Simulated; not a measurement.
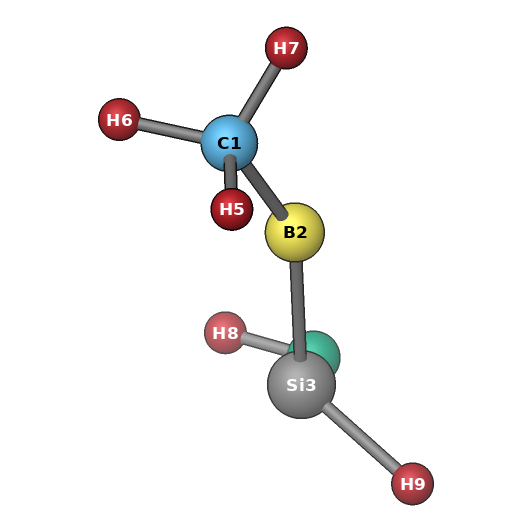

O4 lies behind Si3. The molecule seen nearly along the Si3–O4 bond, Si3 in front. Depth is shown by fading: the farther an atom, the more it takes the colour of the background. The geometry was computed by an optimisation with PBE-D4/def2-SVP. No frequency run is at hand to confirm it as a minimum.

What is the torsion angle B2–Si3–O4–H8? The sign is positive where the front bond must turn clockwise to cover the back bond.

Answer. −79°, synclinal (gauche).

Cost: the run behind this (9 atoms in its input) took 27 s (wall time) on 2 threads of Arm Neoverse V2. The host was shared, so the time is rough. The program was a development build.
